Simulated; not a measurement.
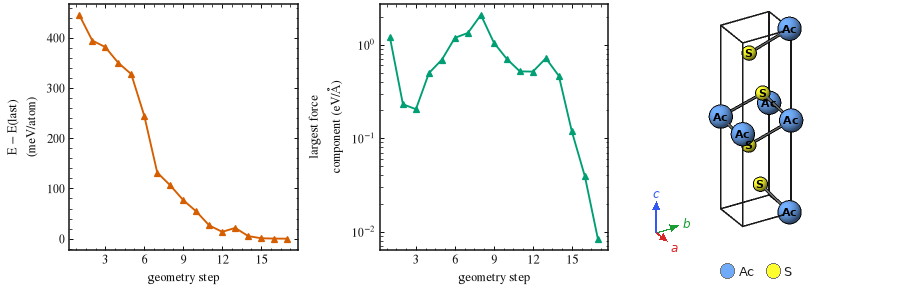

Beside the plot: the structure at the start.

History of a geometry optimisation. The volume is held, while cell shape and atoms may move. A closing SCF on a freshly chosen basis isn't drawn.

AcS$_{2}$ (P1, 6 atoms in the cell); DFT PBE, scalar-relativistic, plane waves, PAW; cutoff 600 eV, 6×6×2 k-mesh, Gaussian smearing of 0.05 eV.

Q: How did it end, and what did it gain?

A: The optimisation met its thresholds at geometry 17, counting the start as the first. The energy fell by about 450 meV/atom from the first step to the last. Step 13 went uphill and was rejected by the line search. The largest force component goes from about 1.2 eV/Å at the start to 8 × 10⁻³ eV/Å at the end, with a peak of 2.1 eV/Å at step 8. The cell changes shape at fixed volume (not drawn): a, b and c change by +9 %, +1 % and −6 %.

Time and hardware: the PBE fixed-volume relaxation behind this (6 atoms in its input) took 5.8 min of wall time on 2 threads of Intel Xeon 6975P-C (Granite Rapids). The host was shared with other jobs. The program was a development build.
